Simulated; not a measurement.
## P on Mo(100): change of the work function

How does P on the hollow site change the work function of Mo(100) as the layer fills?

Program: an electronic-structure code. Level of theory: plane-wave DFT, PBE, built-in PAW. Results are calculated unless marked as measured.

## Step 1: The structure

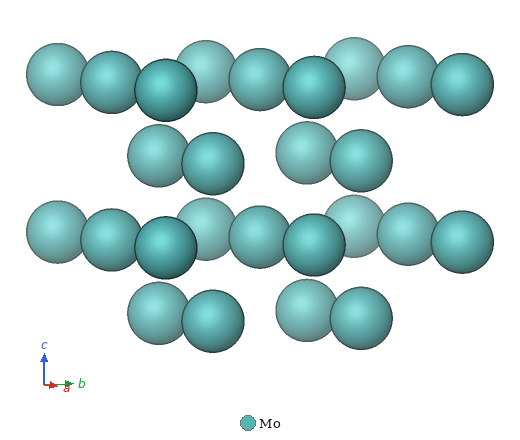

The starting structure, seen from the side, with the c axis up (molybdenum teal). 2×2×1 cells are drawn. Some periodic images of atoms are drawn too.

The cell holds 4 atoms: 4 Mo. Cell: a = 3.150 Å, b = 3.150 Å, c = 22.725 Å, α = 90.0°, β = 90.0°, γ = 90.0°. Vacuum lies along c.

## Step 2: The clean slab

The bare slab comes first, as the zero from which every change is counted. The two lowest layers are held at bulk places and the upper ones relax. The dipole correction removes the false field that a one-sided slab makes across the periodic vacuum, so each face gets a flat vacuum level of its own.

Contents of input.yaml:

```yaml
crystal:
  lattice:
    - [3.15, 0.0, 0.0]
    - [0.0, 3.15, 0.0]
    - [0.0, 0.0, 22.725]
  atoms:
    - { symbol: Mo, position: [0.5, 0.5, 0.396039604] }
    - { symbol: Mo, position: [0.0, 0.0, 0.4653465347] }
    - { symbol: Mo, position: [0.5, 0.5, 0.5346534653] }
    - { symbol: Mo, position: [0.0, 0.0, 0.603960396] }
kpoints:
  mp_grid: { grid: [12, 12, 1] }
hamiltonian:
  xc: pbe
scf:
  occupations: { method: fermi_dirac, width: 0.1 }
  convergence: { dr2_threshold: 1.0e-08 }
efield:
  axis: 3
  dipole_correction: true
  ramp_position: 0.97
  ramp_width: 0.06
relax:
  f_tol: 0.02
  max_steps: 60
  constraints: [{ sites: [0, 1] }]
output:
  write_potential: true
  write_density: true
  volumetric_format: npy
```

Command:

```console
dft run input.yaml --threads 4 --pin off --max-ram 16384MiB --backend cpu --events-out ev --progress --plain --runs-dir out
```

Numbers of over 12 decimals in the logs are rounded to 6 here.

The log of the run:

```text
Engine: dft, aarch64-unknown-linux-gnu
Pseudopotentials: kind: paw
Pseudopotential: Mo, paw, valence charge 14, recommended cutoff 420 eV (normal), Mo.paw
Functional definition: PBE
  parameter kappa = 0.804
  parameter beta = 0.066725
  exchange = pbe_x(kappa = kappa, mu = beta*pi^2/3)
  correlation = pbe_c(beta = beta)
Crystal: 4 atoms, lattice volume = 225.489 Å³
Basis set: ecut = 420 eV, 4451 PW (Γ), exchange–correlation on 48×48×320 points (8 copies of the dense FFT grid, shifted against one another)
Bands: 34, of which v1, the nominal top of the filled ones, is band 28 counted from 1 (27 counted from 0)
Symmetry: 8 space group operations
k-points: 28 of 144
Non-local potential: Mo, projectors of the file, l = 0: 3, l = 1: 2, l = 2: 2, l = 3: 1
PAW form: soft (Blöchl's): semilocal exchange-correlation on the pseudo side does not see the compensation charge
PAW one-centre angular grid: Mo, 590 points (default); XC on 64 Gauss nodes
Initial density: superposition of atomic densities (neutral atoms: chi_scale 0, normalization atom), corrected by the library's trained network
Initial wavefunctions: pseudopotential atomic-orbital guess
Functional: x = pbe(κ = 0.804, μ = 0.219515), c = pbe(β = 0.066725)
SCF iter   1: F=—  HF=-19819.857183 eV  |F-HF|=—  |Δ(HF+E_count)|=         —  Δρ=6.46e-3  dr2=1.68e-1  ethr=1.77e-3  p=0.000 e·Å  D=5.31e-14 V/Å  ΔV_dip=-0.00 eV  dr2_dipole=4.23e-8  V_vac-E_F(+/−)=4.13/4.13 eV  ⟨swp⟩=7.9  Hψ=4534  notcnv=0
efield: sawtooth ramp at fractional position 0.9700 (set: `efield.ramp_position`, or a place that a band, a saddle search or an elastic batch's reference lends), width 0.0600; the density the first Hamiltonian is built on has a dipole p = 0.000 e·Å; the dipole correction subtracts the counter field D = 5.31e-14 V/Å, which shifts the + side's vacuum level by -0.00 eV against the − side's; the planar-averaged density in the ramp window peaks in size at 6.3e-6 e/Å³
preconditioner: auto → LDOS  [metal: Δε(μ)=0.004 eV  Ē_g=3.404 eV  σ=0.100 eV  W_gap=0.01  n_scr=42 (ndim 8)  ℏωp=12.1 eV  f_vac=0.620  D(μ)=5.04/eV (n_scr^D=18)  β→1.0]
SCF iter   2: F=—  HF=-19819.835507 eV  |F-HF|=—  |Δ(HF+E_count)|=   2.17e-2  Δρ=3.81e-3  dr2=6.65e-2  ethr=2.99e-4  p=-0.000 e·Å  D=-4.00e-6 V/Å  ΔV_dip=0.00 eV  dr2_dipole=5.03e-8  V_vac-E_F(+/−)=3.88/3.88 eV  ⟨swp⟩=2.1  Hψ=1706  notcnv=0
SCF iter   3: F=—  HF=-19819.832402 eV  |F-HF|=—  |Δ(HF+E_count)|=   3.10e-3  Δρ=9.68e-4  dr2=4.70e-3  ethr=1.19e-4  p=0.000 e·Å  D=4.44e-7 V/Å  ΔV_dip=-0.00 eV  dr2_dipole=8.26e-9  V_vac-E_F(+/−)=3.92/3.92 eV  ⟨swp⟩=2.0  Hψ=1362  notcnv=0
SCF iter   4: F=—  HF=-19819.832390 eV  |F-HF|=—  |Δ(HF+E_count)|=   1.28e-5  Δρ=2.83e-4  dr2=4.47e-4  ethr=8.39e-6  p=0.000 e·Å  D=1.14e-6 V/Å  ΔV_dip=-0.00 eV  dr2_dipole=1.89e-12  V_vac-E_F(+/−)=3.88/3.88 eV  ⟨swp⟩=2.2  Hψ=1282  notcnv=0
SCF iter   5: F=—  HF=-19819.832356 eV  |F-HF|=—  |Δ(HF+E_count)|=   3.39e-5  Δρ=7.75e-5  dr2=1.80e-5  ethr=7.98e-7  p=0.000 e·Å  D=1.07e-6 V/Å  ΔV_dip=-0.00 eV  dr2_dipole=2.30e-11  V_vac-E_F(+/−)=3.87/3.87 eV  ⟨swp⟩=2.6  Hψ=1580  notcnv=0
SCF iter   6: F=—  HF=-19819.832363 eV  |F-HF|=—  |Δ(HF+E_count)|=   7.48e-6  Δρ=2.58e-5  dr2=3.87e-6  ethr=3.22e-8  p=0.000 e·Å  D=6.49e-7 V/Å  ΔV_dip=-0.00 eV  dr2_dipole=3.10e-11  V_vac-E_F(+/−)=3.87/3.87 eV  ⟨swp⟩=2.8  Hψ=1817  notcnv=0
SCF iter   7: F=—  HF=-19819.832426 eV  |F-HF|=—  |Δ(HF+E_count)|=   6.27e-5  Δρ=7.78e-6  dr2=1.65e-7  ethr=6.91e-9  p=0.000 e·Å  D=3.86e-7 V/Å  ΔV_dip=-0.00 eV  dr2_dipole=2.72e-12  V_vac-E_F(+/−)=3.87/3.87 eV  ⟨swp⟩=2.1  Hψ=1328  notcnv=0
SCF iter   8: F=—  HF=-19819.832426 eV  |F-HF|=—  |Δ(HF+E_count)|=   2.54e-7  Δρ=2.79e-6  dr2=1.63e-8  ethr=2.94e-10  p=0.000 e·Å  D=2.09e-7 V/Å  ΔV_dip=-0.00 eV  dr2_dipole=4.63e-13  V_vac-E_F(+/−)=3.87/3.87 eV  ⟨swp⟩=2.8  Hψ=1941  notcnv=0
SCF iter   9: F=-19819.832426 eV  HF=-19819.832426 eV  |F-HF|=1.78e-9  |Δ(HF+E_count)|=   7.14e-8  Δρ=7.77e-7  dr2=2.00e-9  ethr=1.79e-11  p=0.000 e·Å  D=7.87e-8 V/Å  ΔV_dip=-0.00 eV  dr2_dipole=1.30e-14  V_vac-E_F(+/−)=3.87/3.87 eV  ⟨swp⟩=10.3  Hψ=6762  notcnv=0
SCF 1 converged in 9 iterations: F = -19819.832426 eV  dr2 = 2.00e-9
  greatest PAW one-centre occupation: 0.998 electrons in one spin orbital (limit 2), on the Mo atom at site 3 (counted from 0), in its partial waves of l = 0
relax step   1: F+E_penalty+E_count = -19819.83242618 eV  Δ(F+E_penalty+E_count) = +0.000e0 eV  max|allowed force component| = 1.563e0 eV/Å  Δτ_max = 0.0000 Å  (9 SCF iters, accepted)
Initial density: handed on by an earlier stage of this run
Initial wavefunctions: those handed on with the density
iter 1 solved again at ethr=1.37e-3 eV; its pass at ethr=3.10e-3 eV (dr2=7.67e-1 eV) is discarded
SCF iter   1: F=—  HF=-19819.972387 eV  |F-HF|=—  |Δ(HF+E_count)|=         —  Δρ=1.17e-2  dr2=8.97e-1  ethr=1.37e-3  p=0.000 e·Å  D=2.00e-6 V/Å  ΔV_dip=-0.00 eV  dr2_dipole=1.48e-1  V_vac-E_F(+/−)=3.95/3.95 eV  ⟨swp⟩=1.7  Hψ=3994  notcnv=0
efield: sawtooth ramp at fractional position 0.9700 (set: `efield.ramp_position`, or a place that a band, a saddle search or an elastic batch's reference lends), width 0.0600; the density the first Hamiltonian is built on has a dipole p = 0.000 e·Å; the dipole correction subtracts the counter field D = 2.00e-6 V/Å, which shifts the + side's vacuum level by -0.00 eV against the − side's; the planar-averaged density in the ramp window peaks in size at 3.6e-6 e/Å³
preconditioner: auto → LDOS  [metal: Δε(μ)=0.032 eV  Ē_g=3.589 eV  σ=0.100 eV  W_gap=0.08  n_scr=42 (ndim 8)  ℏωp=12.1 eV  f_vac=0.627  D(μ)=4.75/eV (n_scr^D=14)  β→1.0]
SCF iter   2: F=—  HF=-19819.959709 eV  |F-HF|=—  |Δ(HF+E_count)|=   1.27e-2  Δρ=6.99e-3  dr2=2.69e-1  ethr=1.37e-3  p=0.002 e·Å  D=1.33e-3 V/Å  ΔV_dip=-0.03 eV  dr2_dipole=5.55e-5  V_vac-E_F(+/−)=3.83/3.86 eV  ⟨swp⟩=2.6  Hψ=1633  notcnv=0
SCF iter   3: F=—  HF=-19819.938875 eV  |F-HF|=—  |Δ(HF+E_count)|=   2.08e-2  Δρ=3.48e-3  dr2=6.96e-2  ethr=4.81e-4  p=-0.001 e·Å  D=-5.15e-4 V/Å  ΔV_dip=0.01 eV  dr2_dipole=7.95e-4  V_vac-E_F(+/−)=3.89/3.88 eV  ⟨swp⟩=2.3  Hψ=1716  notcnv=0
SCF iter   4: F=—  HF=-19819.932358 eV  |F-HF|=—  |Δ(HF+E_count)|=   6.52e-3  Δρ=5.12e-4  dr2=1.23e-3  ethr=1.24e-4  p=-0.001 e·Å  D=-4.45e-4 V/Å  ΔV_dip=0.01 eV  dr2_dipole=5.08e-6  V_vac-E_F(+/−)=3.88/3.87 eV  ⟨swp⟩=2.0  Hψ=1281  notcnv=0
SCF iter   5: F=—  HF=-19819.932189 eV  |F-HF|=—  |Δ(HF+E_count)|=   1.69e-4  Δρ=2.46e-4  dr2=3.81e-4  ethr=2.19e-6  p=-0.000 e·Å  D=-3.42e-4 V/Å  ΔV_dip=0.01 eV  dr2_dipole=1.77e-5  V_vac-E_F(+/−)=3.88/3.87 eV  ⟨swp⟩=2.1  Hψ=1355  notcnv=0
[...]
SCF iter   4: F=—  HF=-19819.995783 eV  |F-HF|=—  |Δ(HF+E_count)|=   8.35e-4  Δρ=1.70e-4  dr2=7.94e-5  ethr=1.71e-5  p=0.002 e·Å  D=1.50e-3 V/Å  ΔV_dip=-0.03 eV  dr2_dipole=3.57e-8  V_vac-E_F(+/−)=3.83/3.87 eV  ⟨swp⟩=2.1  Hψ=1234  notcnv=0
SCF iter   5: F=—  HF=-19819.995790 eV  |F-HF|=—  |Δ(HF+E_count)|=   7.81e-6  Δρ=6.33e-5  dr2=2.25e-5  ethr=1.42e-7  p=0.002 e·Å  D=1.35e-3 V/Å  ΔV_dip=-0.03 eV  dr2_dipole=2.56e-6  V_vac-E_F(+/−)=3.83/3.86 eV  ⟨swp⟩=2.6  Hψ=1573  notcnv=0
SCF iter   6: F=—  HF=-19819.995792 eV  |F-HF|=—  |Δ(HF+E_count)|=   1.58e-6  Δρ=2.10e-5  dr2=1.94e-6  ethr=4.01e-8  p=0.002 e·Å  D=1.32e-3 V/Å  ΔV_dip=-0.03 eV  dr2_dipole=1.27e-7  V_vac-E_F(+/−)=3.83/3.86 eV  ⟨swp⟩=2.1  Hψ=1228  notcnv=0
SCF iter   7: F=—  HF=-19819.995852 eV  |F-HF|=—  |Δ(HF+E_count)|=   6.03e-5  Δρ=5.32e-6  dr2=1.22e-7  ethr=3.46e-9  p=0.002 e·Å  D=1.32e-3 V/Å  ΔV_dip=-0.03 eV  dr2_dipole=4.36e-9  V_vac-E_F(+/−)=3.83/3.86 eV  ⟨swp⟩=2.4  Hψ=1589  notcnv=0
SCF iter   8: F=—  HF=-19819.995852 eV  |F-HF|=—  |Δ(HF+E_count)|=   1.00e-7  Δρ=1.60e-6  dr2=1.75e-8  ethr=2.18e-10  p=0.002 e·Å  D=1.31e-3 V/Å  ΔV_dip=-0.03 eV  dr2_dipole=3.63e-9  V_vac-E_F(+/−)=3.83/3.86 eV  ⟨swp⟩=2.8  Hψ=1764  notcnv=0
SCF iter   9: F=-19819.995852 eV  HF=-19819.995852 eV  |F-HF|=9.71e-10  |Δ(HF+E_count)|=   8.04e-9  Δρ=5.20e-7  dr2=1.68e-9  ethr=1.79e-11  p=0.002 e·Å  D=1.32e-3 V/Å  ΔV_dip=-0.03 eV  dr2_dipole=8.97e-13  V_vac-E_F(+/−)=3.83/3.86 eV  ⟨swp⟩=9.5  Hψ=6427  notcnv=0
SCF 3 converged in 9 iterations: F = -19819.995852 eV  dr2 = 1.68e-9
relax step   3: F+E_penalty+E_count = -19819.99585247 eV  Δ(F+E_penalty+E_count) = -6.360e-2 eV  max|allowed force component| = 3.074e-2 eV/Å  Δτ_max = 0.0603 Å  (9 SCF iters, accepted)
SCF iter   1: F=—  HF=-19819.996165 eV  |F-HF|=—  |Δ(HF+E_count)|=         —  Δρ=8.57e-4  dr2=8.98e-3  ethr=9.06e-5  p=0.002 e·Å  D=1.32e-3 V/Å  ΔV_dip=-0.03 eV  dr2_dipole=1.81e-3  V_vac-E_F(+/−)=3.83/3.86 eV  ⟨swp⟩=1.9  Hψ=1536  notcnv=0
efield: sawtooth ramp at fractional position 0.9700 (set: `efield.ramp_position`, or a place that a band, a saddle search or an elastic batch's reference lends), width 0.0600; the density the first Hamiltonian is built on has a dipole p = 0.002 e·Å; the dipole correction subtracts the counter field D = 1.32e-3 V/Å, which shifts the + side's vacuum level by -0.03 eV against the − side's; the planar-averaged density in the ramp window peaks in size at 1.1e-6 e/Å³
preconditioner: auto → LDOS  [metal: Δε(μ)=0.033 eV  Ē_g=3.506 eV  σ=0.100 eV  W_gap=0.08  n_scr=42 (ndim 8)  ℏωp=12.1 eV  f_vac=0.625  D(μ)=4.83/eV (n_scr^D=14)  β→1.0]
SCF iter   2: F=—  HF=-19819.996021 eV  |F-HF|=—  |Δ(HF+E_count)|=   1.44e-4  Δρ=5.39e-4  dr2=2.47e-3  ethr=1.60e-5  p=0.001 e·Å  D=1.04e-3 V/Å  ΔV_dip=-0.02 eV  dr2_dipole=2.34e-5  V_vac-E_F(+/−)=3.84/3.86 eV  ⟨swp⟩=1.2  Hψ=1182  notcnv=0
SCF iter   3: F=—  HF=-19819.995899 eV  |F-HF|=—  |Δ(HF+E_count)|=   1.22e-4  Δρ=2.39e-4  dr2=4.91e-4  ethr=4.40e-6  p=0.002 e·Å  D=1.20e-3 V/Å  ΔV_dip=-0.03 eV  dr2_dipole=2.95e-5  V_vac-E_F(+/−)=3.83/3.86 eV  ⟨swp⟩=2.0  Hψ=1265  notcnv=0
SCF iter   4: F=—  HF=-19819.995857 eV  |F-HF|=—  |Δ(HF+E_count)|=   4.24e-5  Δρ=3.09e-5  dr2=3.13e-6  ethr=8.78e-7  p=0.002 e·Å  D=1.22e-3 V/Å  ΔV_dip=-0.03 eV  dr2_dipole=6.45e-9  V_vac-E_F(+/−)=3.83/3.86 eV  ⟨swp⟩=2.3  Hψ=1244  notcnv=0
SCF iter   5: F=—  HF=-19819.995925 eV  |F-HF|=—  |Δ(HF+E_count)|=   6.88e-5  Δρ=1.41e-5  dr2=1.17e-6  ethr=5.58e-9  p=0.002 e·Å  D=1.24e-3 V/Å  ΔV_dip=-0.03 eV  dr2_dipole=4.04e-8  V_vac-E_F(+/−)=3.83/3.86 eV  ⟨swp⟩=3.4  Hψ=1792  notcnv=0
SCF iter   6: F=—  HF=-19819.995926 eV  |F-HF|=—  |Δ(HF+E_count)|=   2.80e-7  Δρ=5.13e-6  dr2=1.86e-7  ethr=2.09e-9  p=0.002 e·Å  D=1.28e-3 V/Å  ΔV_dip=-0.03 eV  dr2_dipole=5.71e-10  V_vac-E_F(+/−)=3.83/3.86 eV  ⟨swp⟩=2.1  Hψ=1172  notcnv=0
SCF iter   7: F=—  HF=-19819.995926 eV  |F-HF|=—  |Δ(HF+E_count)|=   5.30e-8  Δρ=1.57e-6  dr2=1.27e-8  ethr=3.32e-10  p=0.002 e·Å  D=1.30e-3 V/Å  ΔV_dip=-0.03 eV  dr2_dipole=2.23e-9  V_vac-E_F(+/−)=3.83/3.86 eV  ⟨swp⟩=2.1  Hψ=1377  notcnv=0
SCF iter   8: F=-19819.995926 eV  HF=-19819.995926 eV  |F-HF|=1.34e-9  |Δ(HF+E_count)|=   1.53e-8  Δρ=7.40e-7  dr2=3.55e-9  ethr=1.79e-11  p=0.002 e·Å  D=1.31e-3 V/Å  ΔV_dip=-0.03 eV  dr2_dipole=4.23e-10  V_vac-E_F(+/−)=3.83/3.86 eV  ⟨swp⟩=9.5  Hψ=6468  notcnv=0
SCF 4 converged in 8 iterations: F = -19819.995926 eV  dr2 = 3.55e-9
relax step   4: F+E_penalty+E_count = -19819.99592565 eV  Δ(F+E_penalty+E_count) = -7.318e-5 eV  max|allowed force component| = 1.546e-2 eV/Å  Δτ_max = 0.0082 Å  (8 SCF iters, accepted)
NSCF: frozen V_eff on 28 k-points
the band table was solved once a step of the walk had ended and its energy, with any forces and stress, was formed, with the checks that follow a solve (4367 applications of the Hamiltonian). They found nothing against the state; the energy, forces and stress were not computed again (output.eigenvalues in the input reference)
WARN: The output density's exchange-correlation potential varies sharply where the density is thin. Do not read a vacuum level from v_tot or v_xc, or from such a field of the output density. On a cell that repeats whose density bears no net charge and no dipole along the vacuum's axis use v_es (v_loc + v_h of the components); under efield.dipole_correction with no amplitude use v_es + v_field, which holds any externa [...]
SCF converged after 8 iterations
Free energy (F): -19819.995926 eV
Harris-Foulkes:  -19819.995926 eV  (|F-HF|=1.34e-9)
Internal energy: -19819.831584 eV  (E = F + TS)
E sigma→0 (E₀):  -19819.913755 eV
Entropy (-TS):   -0.164342 eV (-41.086 meV/atom)
Fermi energy:    3.091665 eV
Dipole field:    D = 0.001336 V/Å  (p = 0.001665 e·Å, saw-weighted, corrected)
Work function:   Φ+ = 3.8304 eV   Φ− = 3.8607 eV
Levels:          The Fermi level and band energies are counted from a zero that moves with the ramp; work functions are not
--- Per-component energies (eV) ---
  E_band       = -1200.370314
  E_kinetic    = 1757.431237
  E_local      = -61048.384503  (includes V_loc(G=0)·N_el)
  E_nonlocal   = 576.034451
  E_hartree    = 29500.156884
  E_xc         = -728.348904
  E_vxc        = -908.366798  (∫ρ·V_xc dr)
  E_paw        = -12806.173053  (= ΣΔE_a)
  E_vpaw       = -577.392229  (= ΣTr[D̂ρ^β])
  E_aug_tail   = 0.000173  (compensation charges beyond the density's cutoff)
  E_efield     = 0.000001  (sawtooth field / dipole correction)
  E_vefield    = 0.001109  (∫n·V_field dr)
  E_ewald      = 22929.452132
  E_smearing   = -0.164342  (= −TS)
  E_closure    = -0.000000  (closes the sum)
  Σ components = -19819.995926   (vs F -19819.995926, Δ=0.00e0)
--- Forces (eV/Å), atoms counted from 1 ---
  atom   1  Mo     0.00000000     0.00000000     1.65152032
  atom   2  Mo    -0.00000000    -0.00000000    -1.62582730
  atom   3  Mo    -0.00000000     0.00000000    -0.01546452
  atom   4  Mo    -0.00000000    -0.00000000    -0.01025982
  max |Σ_I F_I| component: 3.13e-5 eV/Å
--- Band table (eV; the first three rows and the last of 28) ---
  k-point 0: bands = [... 24 lower, 2.2590, 2.3854, 2.7744, 2.7744, 2.9609, 3.1738, 3.5683, 4.0581, ... 2 higher]
  k-point 1: bands = [... 24 lower, 2.1366, 2.5640, 2.6745, 2.8675, 3.0661, 3.2840, 3.3118, 4.2016, ... 2 higher]
  k-point 2: bands = [... 24 lower, 1.7856, 2.4339, 2.6427, 2.8755, 3.0846, 3.3152, 3.7837, 4.2707, ... 2 higher]
  k-point 27: bands = [... 24 lower, 2.0985, 2.0985, 4.6522, 4.7294, 4.7294, 4.7682, 5.2975, 5.5297, ... 2 higher]
--- Relaxed structure (4 steps of the walk, 4 accepted, 0 SCFs on fresh bases) ---
  F+E_penalty+E_count = -19819.99592565 eV   max|allowed force component| = 1.546e-2 eV/Å
  atoms:
    - { symbol: Mo, position: [0.500000, 0.500000, 0.396039604] }
    - { symbol: Mo, position: [0.0, 0.0, 0.4653465347] }
    - { symbol: Mo, position: [0.500000, 0.500000, 0.537601] }
    - { symbol: Mo, position: [-7.781659398498363e-18, 0, 0.598409] }
```

It took 31 s on 4 threads of Arm Neoverse N1, shared host; peak memory 0.56 GiB.

Step by step:

```csv
step,energy less that of the first step (eV),largest force component (eV/Å)
1,0.0000,1.5631
2,-0.0998,1.2124
3,-0.1634,0.0307
4,-0.1635,0.0155
```

The run keeps the 8 symmetry operations that it works with, so distortions that break them were not tested.

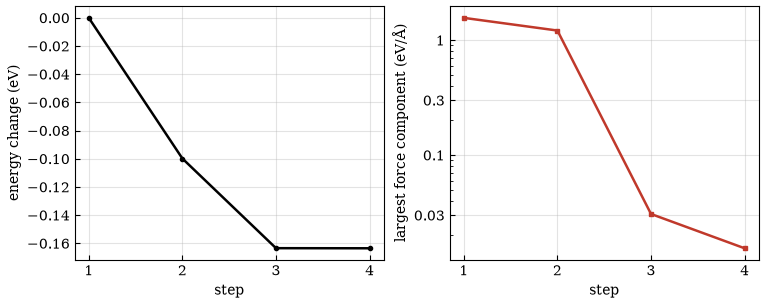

Energy and largest force along the relaxation.

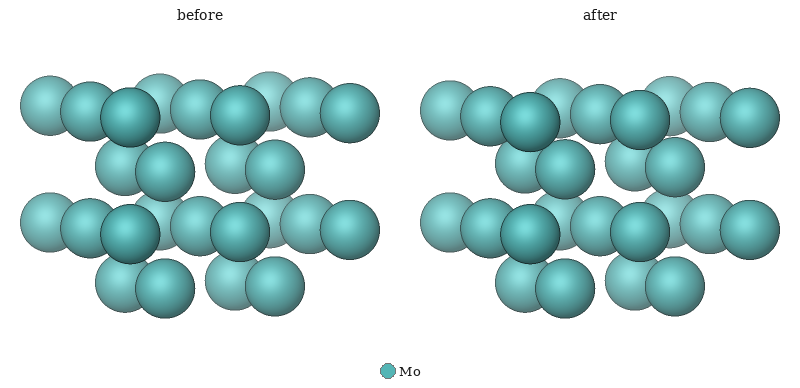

Before and after, at one scale.

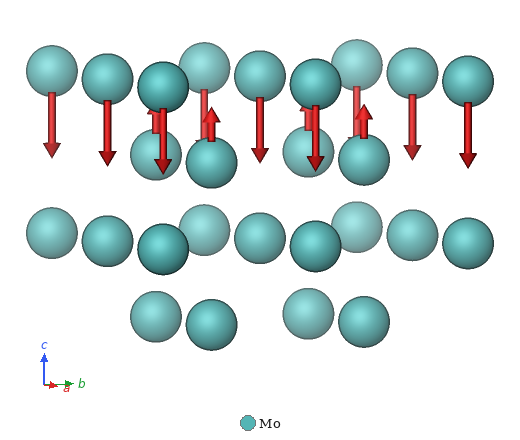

Displacements in the relaxation, exaggerated; the longest in the cell stands for 0.13 Å. 2×2×1 cells are drawn. Some periodic images of atoms are drawn too.

The atoms that moved most (Å):

| atom | dx | dy | dz | length |
| --- | --- | --- | --- | --- |
| Mo4 | 0.000 | 0.000 | -0.126 | 0.126 |
| Mo3 | 0.000 | 0.000 | 0.067 | 0.067 |

Final coordinates:

```xyz
4
Lattice="3.1500 0.0000 0.0000 0.0000 3.1500 0.0000 0.0000 0.0000 22.7250" Properties=species:S:1:pos:R:3
Mo    1.5750    1.5750    9.0000
Mo    0.0000    0.0000   10.5750
Mo    1.5750    1.5750   12.2170
Mo    0.0000    0.0000   13.5988
```

This step gave:

```
energy at zero smearing        : -19819.9138 eV
work function, upper face      : 3.830 eV
work function, lower face      : 3.861 eV
dipole along the normal        : 0.001665 e·Å
step between the vacuum levels : -0.03036 eV
```

Running mean over 1.575 Å of the planar mean; the ramp of the sawtooth is left out. Table of electron's electrostatic potential energy less the Fermi level by z:

```csv
z (Å),electron's electrostatic potential energy less the Fermi level (eV)
3,3.86
4,3.86
5,3.85
6,3.78
7,3.14
8,-2.54
9,-11.4
10,-12.3
11,-12.1
12,-12.7
13,-14.4
14,-9.24
15,1.07
16,3.54
17,3.80
18,3.83
19,3.83
```

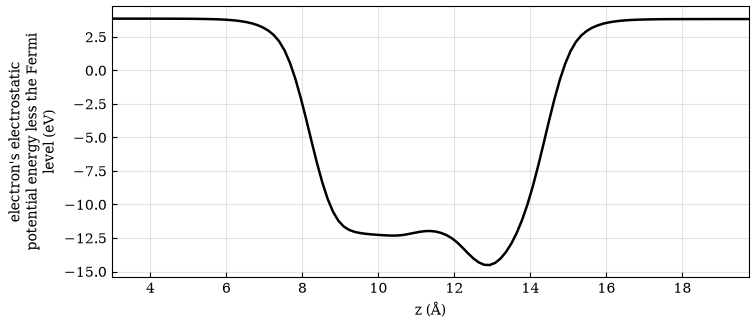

Electron's electrostatic potential energy less the Fermi level, plotted against z.

The relaxation took 4 steps and lowered the energy by 0.16 eV; the largest force on the free atoms ends at 0.015 eV/Å.

The work function of the upper face is 3.83 eV.

[end of part 1 of 4]

[Logs are printed without paths, hosts, clocks, repeated set-up lines and the standing remarks that a program may print on its own settings, such as how far it seeks lower states.]

[Hosts, paths, dates, database ids (printed as entryN), source tags and the programs' standing remarks are cut or masked in the printed files.]

[Maps of the electrostatic potential energy from the program leave out the sawtooth potential of an applied field or a dipole correction, so their vacuum need not be flat; planar profiles and work functions include it.]
